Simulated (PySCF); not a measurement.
**Geometry relaxation of C$_{7}$H$_{10}$O$_{3}$**

- system: C$_{7}$H$_{10}$O$_{3}$, SMILES C=CCOC(=O)OCC=C
- method: PBE0-D3(BJ)/def2-SVP geometry optimisation from a GFN2-xTB Hessian, gas phase (PySCF 2.14.0)

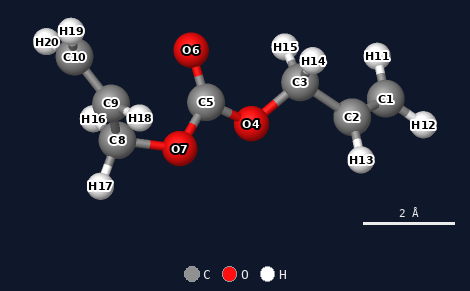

Figure 1. The starting structure (ball-and-stick view, seen at a tilt; atoms are numbered from 1 in the order of the input).

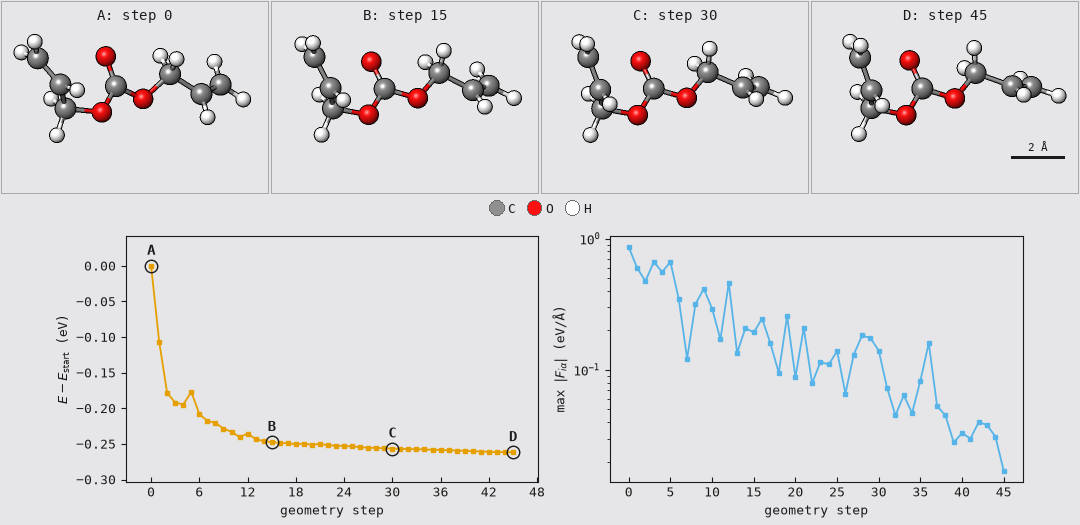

Figure 2. Frames of the relaxation (ball-and-stick view, seen at a tilt) above the curves, on which the letters mark them (steps are counted from 0).

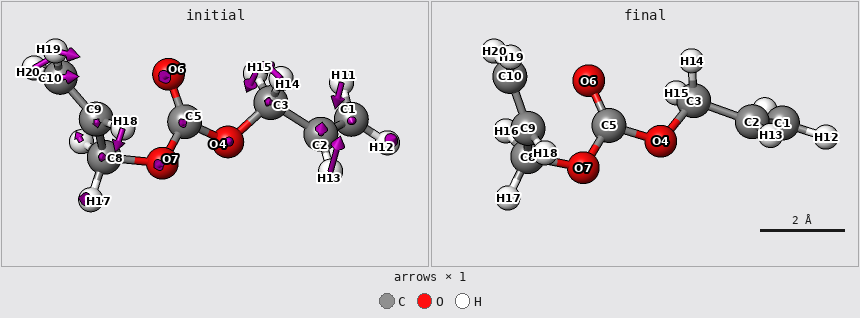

Figure 3. Before (left) and after (right) the relaxation, at one scale (ball-and-stick view, seen at a tilt). The pink arrows give the displacements, at true length. Over 45 geometry steps the energy falls by 0.262 eV. Largest force component: 0.86 eV/Å at the start, 0.017 eV/Å at the end. H13 moves most after the best rigid fit: 1.10 Å. By element the largest moves are H 1.10 Å, C 0.51 Å, O 0.49 Å. Among the contacts that change: C1–H11 1.078 → 1.095 Å, C10–H19 1.076 → 1.093 Å, C1–C2 1.319 → 1.332 Å, C3–O4 1.431 → 1.425 Å. (Atoms are counted from 1 in the order of the input.)

These pictures come from the run below.

### The input
```
{"job": {"kind": "geom", "xc": "PBE0", "basis": "def2-SVP", "d3": "d3bj", "grid": 1, "maxiter": 40}, "charge": 0, "multiplicity": 1}
C     -4.467308     0.231608    -0.257990
C     -3.235558    -0.066651    -0.623295
C     -2.011618     0.552822    -0.030281
O     -1.043691    -0.478554     0.186845
C      0.190228    -0.065983     0.468937
O      0.473827     0.970088     1.000429
O      1.048791    -1.004118     0.071804
C      2.302364    -1.039246     0.763989
C      3.242930     0.006757     0.246034
C      3.911226     0.842270     1.016688
H     -4.672066     0.952479     0.516301
H     -5.321986    -0.223951    -0.726600
H     -3.037977    -0.795707    -1.395760
H     -1.582224     1.298330    -0.713948
H     -2.231721     1.052021     0.919649
H      2.132402    -0.906228     1.836976
H      2.692361    -2.041797     0.565082
H      3.331315     0.038585    -0.831486
H      4.583465     1.576787     0.608125
H      3.814242     0.822251     2.089183
```

The first line tells a small driver script what to run in PySCF; the rest is the geometry in Å.

Launch command:
```bash
OMP_NUM_THREADS=1 python <driver script> task.json out
```

### The program's output
```
step      E/eV     max force
  0    -13536.83832   0.9256
  1    -13536.94456   0.6252
  2    -13537.01693   0.5206
  3    -13537.03028   0.8368
  4    -13537.03301   0.8003
  5    -13537.01524   0.8052
  6    -13537.04651   0.3866
  7    -13537.05601   0.1595
  8    -13537.05891   0.3885
  9    -13537.06669   0.4375
 10    -13537.07138   0.3081
 11    -13537.07864   0.2088
 12    -13537.07390   0.4805
 13    -13537.08135   0.1655
 14    -13537.08461   0.2169
 15    -13537.08575   0.2310
 16    -13537.08695   0.3499
 17    -13537.08740   0.1821
 18    -13537.08884   0.1329
 19    -13537.08776   0.3019
 20    -13537.08978   0.0997
 21    -13537.08818   0.2782
 22    -13537.09033   0.0948
 23    -13537.09064   0.1499
 24    -13537.09126   0.1424
 25    -13537.09180   0.1901
 26    -13537.09290   0.0923
 27    -13537.09364   0.1764
 28    -13537.09395   0.2344
 29    -13537.09452   0.1860
 30    -13537.09487   0.1466
 31    -13537.09533   0.0964
 32    -13537.09557   0.0463
 33    -13537.09574   0.0853
 34    -13537.09606   0.0549
 35    -13537.09649   0.0845
 36    -13537.09679   0.2069
 37    -13537.09729   0.0546
 38    -13537.09769   0.0470
 39    -13537.09798   0.0313
 40    -13537.09848   0.0396
 41    -13537.09901   0.0414
 42    -13537.09945   0.0547
 43    -13537.09994   0.0381
 44    -13537.09985   0.0380
 45    -13537.10004   0.0211
```

### Trajectory as extended XYZ (Å, eV, eV/Å), 11 of the 46 frames kept, from step=0 to step=45
```
20
Properties=species:S:1:pos:R:3:forces:R:3 step=0 energy=-13536.83832
C    -4.4673    0.2316   -0.2580   -0.2220   0.0480   0.0190
C    -3.2356   -0.0667   -0.6233    0.8610   0.1170   0.3190
C    -2.0116    0.5528   -0.0303   -0.0580  -0.2930   0.2220
O    -1.0437   -0.4786    0.1868   -0.0060   0.1230  -0.6460
C     0.1902   -0.0660    0.4689   -0.0540  -0.1100   0.0280
O     0.4738    0.9701    1.0004   -0.0210   0.1340   0.0820
O     1.0488   -1.0041    0.0718   -0.1220  -0.3570   0.4390
C     2.3024   -1.0392    0.7640    0.0100   0.6080  -0.5170
C     3.2429    0.0068    0.2460   -0.5390  -0.6180   0.1600
C     3.9112    0.8423    1.0167    0.2040   0.0980   0.0330
H    -4.6721    0.9525    0.5163   -0.0830   0.4050   0.4980
H    -5.3220   -0.2240   -0.7266   -0.4830  -0.2680  -0.3230
H    -3.0380   -0.7957   -1.3958    0.0330  -0.3700  -0.4470
H    -1.5822    1.2983   -0.7139    0.0920   0.1310  -0.0840
H    -2.2317    1.0520    0.9196   -0.0460   0.1750   0.1290
H     2.1324   -0.9062    1.8370    0.0050  -0.0600   0.2310
H     2.6924   -2.0418    0.5651    0.0370  -0.2110   0.0170
H     3.3313    0.0386   -0.8315    0.1120   0.0470  -0.5330
H     4.5835    1.5768    0.6081    0.4020   0.4030  -0.2680
H     3.8142    0.8223    2.0892   -0.1200  -0.0040   0.6410
20
Properties=species:S:1:pos:R:3:forces:R:3 step=4 energy=-13537.03301
C    -4.4644    0.2739   -0.2533   -0.1030  -0.0680  -0.0890
C    -3.2316   -0.0193   -0.6587    0.0010   0.0200   0.0240
C    -1.9821    0.5378   -0.0668    0.0080  -0.0260  -0.0310
O    -0.9881   -0.4861   -0.1129    0.5010   0.4920   0.3840
C     0.1699   -0.1771    0.4963   -0.2540   0.2670   0.1470
O     0.3862    0.7969    1.1781   -0.3090  -0.5580  -0.4540
O     1.0350   -1.1459    0.2259    0.1200  -0.0320  -0.0590
C     2.3214   -1.0370    0.8338   -0.0100  -0.0660   0.1240
C     3.1982    0.0114    0.2294    0.0570   0.0800   0.0080
C     3.8803    0.9019    0.9514   -0.0540  -0.0390  -0.0470
H    -4.6417    0.9370    0.5940   -0.0520   0.0830   0.1390
H    -5.3454   -0.1298   -0.7655    0.1050   0.0410   0.0620
H    -3.0817   -0.6888   -1.5081    0.0440  -0.0700  -0.1370
H    -1.6207    1.3988   -0.6617   -0.0180  -0.0350   0.0450
H    -2.1298    0.8985    0.9659    0.0430  -0.0700  -0.0710
H     2.2085   -0.8696    1.9178   -0.0030   0.0250  -0.0460
H     2.7649   -2.0334    0.6804   -0.0160   0.0200   0.0020
H     3.3030   -0.0141   -0.8634   -0.0160  -0.0190   0.0510
H     4.5658    1.6182    0.4865   -0.0600  -0.0520   0.0200
H     3.7714    0.9485    2.0416    0.0150   0.0050  -0.0720
20
Properties=species:S:1:pos:R:3:forces:R:3 step=9 energy=-13537.06669
C    -4.4225    0.2061   -0.2213    0.4070   0.0250  -0.0910
C    -3.1887    0.0402   -0.7149   -0.4160   0.0610   0.1210
C    -1.9589    0.5854   -0.0793    0.0770   0.0920   0.0050
O    -0.9414   -0.4048   -0.1829   -0.0150  -0.0230  -0.0030
C     0.1742   -0.1623    0.4927    0.0330   0.0310  -0.0200
O     0.3723    0.7856    1.2041   -0.0130  -0.0470   0.0200
O     1.0274   -1.1540    0.2470   -0.0870   0.0320  -0.0180
C     2.2950   -1.0503    0.8848    0.0480  -0.0270   0.0440
C     3.1861   -0.0467    0.2295   -0.0260  -0.0540  -0.0560
C     3.8378    0.9001    0.8974    0.0950   0.1370   0.0370
H    -4.6090    0.7450    0.7172    0.0840  -0.0770  -0.0820
H    -5.2967   -0.1747   -0.7480   -0.0970  -0.0540  -0.0680
H    -3.0257   -0.5033   -1.6553   -0.0740   0.0500   0.0550
H    -1.6084    1.5016   -0.5954   -0.0540  -0.0830   0.0360
H    -2.1274    0.8536    0.9752    0.0330   0.0050  -0.0010
H     2.1593   -0.8130    1.9522    0.0220  -0.0050  -0.0290
H     2.7200   -2.0609    0.7932    0.0110  -0.0120   0.0200
H     3.2997   -0.1371   -0.8579   -0.0080  -0.0400   0.0170
H     4.5108    1.6004    0.3923   -0.0320  -0.0430   0.0400
H     3.7151    1.0109    1.9800    0.0130   0.0320  -0.0260
20
Properties=species:S:1:pos:R:3:forces:R:3 step=14 energy=-13537.08461
C    -4.4075    0.1823   -0.2334    0.2080   0.0090  -0.0610
C    -3.1749    0.0961   -0.7413   -0.1790  -0.0170   0.0750
C    -1.9551    0.6039   -0.0524    0.0180   0.0280  -0.0120
O    -0.9209   -0.3638   -0.2058   -0.1040  -0.0490  -0.1040
C     0.1674   -0.1709    0.5238    0.0910  -0.0050   0.1080
O     0.3263    0.7108    1.3255    0.0220  -0.0020  -0.0120
O     1.0396   -1.1336    0.2304   -0.0550   0.0340   0.0010
C     2.2965   -1.0576    0.9006    0.0210  -0.0490   0.0240
C     3.2257   -0.1051    0.2224    0.0080  -0.0370  -0.0750
C     3.8021    0.9278    0.8332    0.0090   0.0510   0.0650
H    -4.5949    0.6182    0.7557    0.0360  -0.0460  -0.0590
H    -5.2771   -0.1696   -0.7923   -0.0260  -0.0010  -0.0190
H    -3.0072   -0.3490   -1.7311   -0.0400   0.0450   0.0550
H    -1.6129    1.5546   -0.5003    0.0010  -0.0060  -0.0130
H    -2.1372    0.7997    1.0141    0.0040  -0.0010   0.0440
H     2.1429   -0.7735    1.9530    0.0030  -0.0040  -0.0210
H     2.6909   -2.0853    0.8572   -0.0200   0.0440   0.0050
H     3.4231   -0.3039   -0.8403   -0.0090   0.0100   0.0790
H     4.4932    1.5889    0.3040    0.0050   0.0090   0.0110
H     3.5991    1.1520    1.8876    0.0080  -0.0140  -0.0890
20
Properties=species:S:1:pos:R:3:forces:R:3 step=18 energy=-13537.08884
C    -4.3960    0.1719   -0.2609   -0.0290   0.0120   0.0210
C    -3.1595    0.1308   -0.7546    0.0280   0.0000   0.0100
C    -1.9533    0.6094   -0.0190   -0.0070   0.0700  -0.0160
O    -0.9166   -0.3521   -0.1952   -0.0940  -0.0270  -0.0900
C     0.1580   -0.1872    0.5614    0.0590  -0.0100   0.0780
O     0.2971    0.6598    1.4029    0.0300   0.0510   0.0160
O     1.0397   -1.1310    0.2430    0.0240   0.0020   0.0050
C     2.2985   -1.0573    0.9147    0.0080  -0.0190   0.0050
C     3.2375   -0.1318    0.2093    0.0010  -0.0290  -0.0150
C     3.7841    0.9419    0.7780   -0.0090   0.0230   0.0220
H    -4.5961    0.5414    0.7521    0.0070  -0.0350  -0.0550
H    -5.2567   -0.1531   -0.8525    0.0220   0.0170   0.0230
H    -2.9793   -0.2492   -1.7683    0.0010   0.0360   0.0380
H    -1.6027    1.5808   -0.4215   -0.0290  -0.0950   0.0320
H    -2.1553    0.7592    1.0542    0.0090  -0.0150  -0.0530
H     2.1453   -0.7422    1.9580    0.0050  -0.0070  -0.0300
H     2.6798   -2.0902    0.8996   -0.0130   0.0380  -0.0040
H     3.4661   -0.3839   -0.8346   -0.0100   0.0100   0.0490
H     4.4805    1.5852    0.2325   -0.0140  -0.0080   0.0160
H     3.5478    1.2194    1.8116    0.0130  -0.0130  -0.0530
20
Properties=species:S:1:pos:R:3:forces:R:3 step=22 energy=-13537.09033
C    -4.3877    0.1675   -0.2550    0.0000   0.0080   0.0120
C    -3.1547    0.1460   -0.7586    0.0010  -0.0130  -0.0070
C    -1.9466    0.6127   -0.0221    0.0080  -0.0120  -0.0110
O    -0.9099   -0.3485   -0.2067   -0.0240  -0.0080  -0.0120
C     0.1594   -0.1927    0.5638   -0.0010  -0.0560  -0.0230
O     0.2917    0.6457    1.4142    0.0250   0.0790   0.0460
O     1.0434   -1.1339    0.2441   -0.0120  -0.0080  -0.0070
C     2.2991   -1.0631    0.9212   -0.0010  -0.0040   0.0070
C     3.2412   -0.1445    0.2129    0.0340   0.0710   0.0400
C     3.7639    0.9504    0.7665   -0.0340  -0.0720  -0.0340
H    -4.5820    0.5069    0.7683    0.0050  -0.0170  -0.0190
H    -5.2511   -0.1447   -0.8477   -0.0020   0.0030   0.0000
H    -2.9802   -0.2034   -1.7834   -0.0040   0.0160   0.0120
H    -1.5960    1.5824   -0.4187    0.0070   0.0100   0.0030
H    -2.1460    0.7545    1.0506   -0.0020  -0.0050   0.0080
H     2.1426   -0.7403    1.9608    0.0000  -0.0040  -0.0040
H     2.6763   -2.0965    0.9141   -0.0030   0.0060  -0.0040
H     3.4867   -0.4146   -0.8213    0.0050   0.0060   0.0060
H     4.4584    1.5920    0.2183    0.0070   0.0070  -0.0080
H     3.5105    1.2458    1.7895   -0.0070  -0.0060  -0.0060
20
Properties=species:S:1:pos:R:3:forces:R:3 step=27 energy=-13537.09364
C    -4.3611    0.1413   -0.2903    0.0160   0.0090   0.0230
C    -3.1216    0.2132   -0.7755   -0.0310   0.0340   0.1310
C    -1.9362    0.6202    0.0337   -0.0430   0.0570  -0.0200
O    -0.9111   -0.3499   -0.1572    0.0240  -0.0390  -0.0090
C     0.1725   -0.1895    0.5917    0.0210   0.0880   0.0990
O     0.3334    0.6782    1.4118   -0.0080  -0.1190  -0.1300
O     1.0321   -1.1592    0.2918    0.0110   0.0420   0.0300
C     2.2997   -1.0858    0.9498    0.0000   0.0370  -0.0220
C     3.2416   -0.1909    0.2083    0.0260   0.0730   0.0230
C     3.6913    0.9703    0.6876   -0.0290  -0.0830  -0.0310
H    -4.5753    0.3478    0.7658    0.0110  -0.0100  -0.0790
H    -5.2093   -0.1220   -0.9287    0.0220   0.0070   0.0240
H    -2.9281   -0.0078   -1.8300    0.0220  -0.0030  -0.0490
H    -1.5525    1.6055   -0.2927   -0.0310  -0.0540   0.0210
H    -2.1787    0.7067    1.1052   -0.0090  -0.0050  -0.0360
H     2.1587   -0.7383    1.9828   -0.0050   0.0090   0.0160
H     2.6638   -2.1220    0.9605    0.0190  -0.0280   0.0030
H     3.5432   -0.5311   -0.7896   -0.0010   0.0120   0.0030
H     4.3790    1.5997    0.1153   -0.0140  -0.0210   0.0020
H     3.3777    1.3354    1.6704   -0.0020  -0.0040   0.0010
20
Properties=species:S:1:pos:R:3:forces:R:3 step=32 energy=-13537.09557
C    -4.3634    0.1458   -0.3020   -0.0120   0.0050   0.0020
C    -3.1186    0.2180   -0.7696    0.0180   0.0000  -0.0090
C    -1.9403    0.6103    0.0536   -0.0030   0.0100   0.0240
O    -0.9224   -0.3718   -0.1296   -0.0090   0.0050   0.0040
C     0.1803   -0.1858    0.5856   -0.0050   0.0100  -0.0070
O     0.3653    0.7146    1.3613    0.0020  -0.0030  -0.0010
O     1.0289   -1.1707    0.3073    0.0120  -0.0010   0.0070
C     2.3023   -1.0878    0.9517    0.0090  -0.0010   0.0120
C     3.2365   -0.1902    0.2043   -0.0210  -0.0090   0.0170
C     3.6833    0.9696    0.6834    0.0120   0.0060  -0.0080
H    -4.5900    0.3463    0.7497   -0.0080   0.0000   0.0190
H    -5.2044   -0.1109   -0.9509    0.0010   0.0050  -0.0070
H    -2.9119    0.0057   -1.8250    0.0060  -0.0010  -0.0010
H    -1.5435    1.5922   -0.2628   -0.0140  -0.0270   0.0150
H    -2.1966    0.6934    1.1228    0.0100  -0.0040  -0.0450
H     2.1687   -0.7394    1.9866    0.0030  -0.0020  -0.0150
H     2.6720   -2.1236    0.9615   -0.0020   0.0150   0.0050
H     3.5362   -0.5272   -0.7941    0.0040  -0.0140  -0.0300
H     4.3679    1.6011    0.1108   -0.0020  -0.0040  -0.0050
H     3.3687    1.3322    1.6661   -0.0030   0.0100   0.0230
20
Properties=species:S:1:pos:R:3:forces:R:3 step=36 energy=-13537.09679
C    -4.3778    0.1773   -0.3590   -0.0180  -0.0040  -0.0750
C    -3.1101    0.2140   -0.7667   -0.0210  -0.0160   0.0520
C    -1.9613    0.5626    0.1142    0.0130   0.0100  -0.0130
O    -0.9410   -0.4161   -0.0665   -0.0040  -0.0220  -0.0240
C     0.1782   -0.1979    0.6136   -0.0230  -0.0990  -0.0780
O     0.3735    0.7268    1.3536    0.0290   0.1600   0.1280
O     1.0308   -1.1820    0.3467    0.0090  -0.0460  -0.0210
C     2.3157   -1.0710    0.9629   -0.0140   0.0040  -0.0060
C     3.2246   -0.1788    0.1804    0.0270  -0.0090  -0.0500
C     3.7056    0.9727    0.6477   -0.0150   0.0020   0.0120
H    -4.6482    0.3676    0.6838   -0.0140   0.0050   0.0310
H    -5.1946   -0.0343   -1.0555    0.0320  -0.0020   0.0380
H    -2.8591    0.0101   -1.8125    0.0080   0.0020  -0.0510
H    -1.5498    1.5526   -0.1486    0.0060   0.0120   0.0030
H    -2.2570    0.6087    1.1739   -0.0060  -0.0060   0.0160
H     2.2003   -0.7041    1.9930   -0.0030   0.0050   0.0070
H     2.6980   -2.1015    0.9853    0.0000  -0.0040   0.0020
H     3.4808   -0.5181   -0.8325   -0.0180   0.0270   0.0670
H     4.3749    1.5985    0.0512   -0.0010  -0.0040   0.0000
H     3.4353    1.3350    1.6455    0.0110  -0.0150  -0.0350
20
Properties=species:S:1:pos:R:3:forces:R:3 step=40 energy=-13537.09848
C    -4.3736    0.1749   -0.3816    0.0330  -0.0060  -0.0210
C    -3.0997    0.2277   -0.7700   -0.0330   0.0130   0.0170
C    -1.9646    0.5582    0.1364   -0.0070   0.0000  -0.0050
O    -0.9388   -0.4131   -0.0538    0.0080   0.0030   0.0070
C     0.1775   -0.1983    0.6327    0.0010   0.0140   0.0090
O     0.3715    0.7252    1.3785   -0.0060  -0.0240  -0.0200
O     1.0289   -1.1839    0.3645   -0.0030   0.0050   0.0040
C     2.3171   -1.0684    0.9729    0.0000   0.0040   0.0000
C     3.2208   -0.1865    0.1726    0.0030  -0.0010   0.0010
C     3.7023    0.9729    0.6189   -0.0040  -0.0030   0.0020
H    -4.6609    0.3341    0.6631    0.0050  -0.0010  -0.0070
H    -5.1788   -0.0231   -1.0938    0.0060  -0.0020   0.0080
H    -2.8336    0.0582   -1.8201   -0.0030  -0.0010   0.0070
H    -1.5524    1.5565   -0.0926    0.0000  -0.0010   0.0000
H    -2.2769    0.5736    1.1928   -0.0020   0.0000   0.0000
H     2.2073   -0.6882    1.9990    0.0010   0.0010   0.0000
H     2.6982   -2.0993    1.0059   -0.0010   0.0010   0.0010
H     3.4689   -0.5381   -0.8360   -0.0020   0.0020   0.0050
H     4.3654    1.5912    0.0081    0.0010  -0.0020  -0.0040
H     3.4405    1.3481    1.6131    0.0010  -0.0010  -0.0060
20
Properties=species:S:1:pos:R:3:forces:R:3 step=45 energy=-13537.10004
C    -4.3618    0.1719   -0.4294   -0.0150   0.0050   0.0000
C    -3.0775    0.2618   -0.7710    0.0100  -0.0070  -0.0060
C    -1.9758    0.5465    0.1902   -0.0110   0.0000   0.0090
O    -0.9461   -0.4187   -0.0088    0.0130  -0.0040  -0.0010
C     0.1765   -0.1987    0.6655   -0.0040   0.0060   0.0050
O     0.3784    0.7312    1.4011   -0.0020  -0.0090  -0.0080
O     1.0244   -1.1875    0.3985    0.0000   0.0020   0.0040
C     2.3206   -1.0644    0.9885    0.0000  -0.0040   0.0070
C     3.2155   -0.2027    0.1572   -0.0010   0.0070   0.0010
C     3.6895    0.9745    0.5630   -0.0020   0.0110   0.0100
H    -4.6839    0.2702    0.6128    0.0000  -0.0060  -0.0080
H    -5.1414    0.0045   -1.1772    0.0100   0.0020   0.0100
H    -2.7748    0.1526   -1.8192   -0.0020   0.0030   0.0080
H    -1.5534    1.5529    0.0268   -0.0010   0.0030  -0.0020
H    -2.3277    0.5090    1.2342    0.0030   0.0050  -0.0100
H     2.2248   -0.6614    2.0073    0.0000   0.0000  -0.0030
H     2.6987   -2.0956    1.0392   -0.0020   0.0040   0.0000
H     3.4599   -0.5827   -0.8416    0.0020  -0.0040  -0.0030
H     4.3432    1.5779   -0.0727   -0.0030  -0.0040   0.0040
H     3.4299    1.3806    1.5462    0.0060  -0.0110  -0.0170
```

### Key numbers

| quantity | value |
| --- | --- |
| outcome | converged |
| total energy | −497.479255 hartree |
| hardware | 1 CPU thread, shared host |
| wall time | 23 min |
| peak memory | 0.79 GiB |

Hardware: one thread of Arm Neoverse N1. The machine was shared with other jobs.
